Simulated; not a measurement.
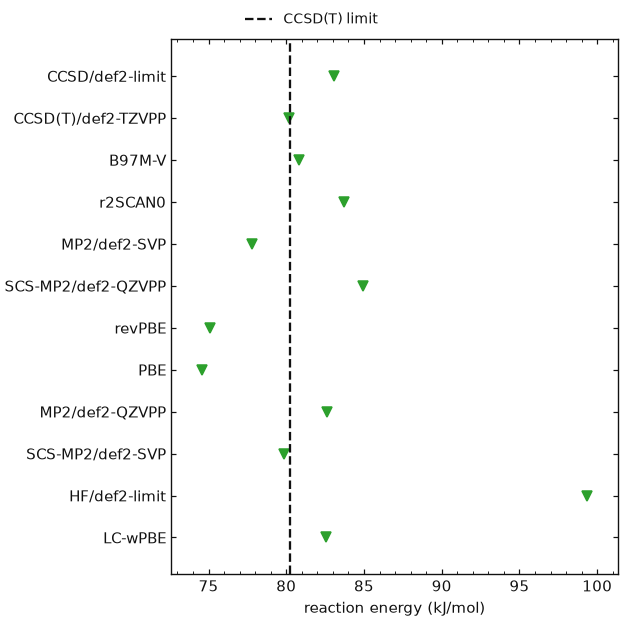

Electronic reaction energy of SiN₃H₇ (N[SiH](N)N) + CH₅N (CN) → CH₉N₃Si (NC[SiH](N)N) + NH₃ (N) (SMILES in brackets) at several levels (functionals in def2-TZVPP unless a basis is named), isolated molecules at PBE0-D4 triple-zeta geometries, minima by their frequencies, no zero-point or thermal terms. The line is frozen-core CCSD(T) at the basis limit (MP2 extrapolated from triple and quadruple zeta, plus CCSD(T) less MP2 in a smaller set). No dispersion term is added to r2SCAN0, revPBE, PBE and LC-wPBE. The distance of CCSD(T)/def2-TZVPP, MP2/def2-SVP, SCS-MP2/def2-QZVPP, MP2/def2-QZVPP and SCS-MP2/def2-SVP to the limit includes basis error.

Q: What do zero-point energy and temperature add?

A: Zero-point change −4.2 kJ/mol; at 298.15 K and 1 bar the CCSD(T) limit plus thermal terms gives an enthalpy of reaction of 78.8 and a free energy of 81.4 kJ/mol (harmonic PBE0-D4 modes, ideal gas).

Q: Give the values.

A:
```csv
level,kJ/mol,less CCSD(T) limit
CCSD/def2-limit,83.1,2.8
CCSD(T)/def2-TZVPP,80.2,−0.1
B97M-V,80.8,0.5
r2SCAN0,83.7,3.5
MP2/def2-SVP,77.8,−2.5
SCS-MP2/def2-QZVPP,85.0,4.7
revPBE,75.1,−5.2
PBE,74.6,−5.7
MP2/def2-QZVPP,82.6,2.4
SCS-MP2/def2-SVP,79.8,−0.4
HF/def2-limit,99.3,19.1
LC-wPBE,82.6,2.3
CCSD(T) limit,80.3,0.0
```

Known limits of this run: one conformer of each flexible molecule.
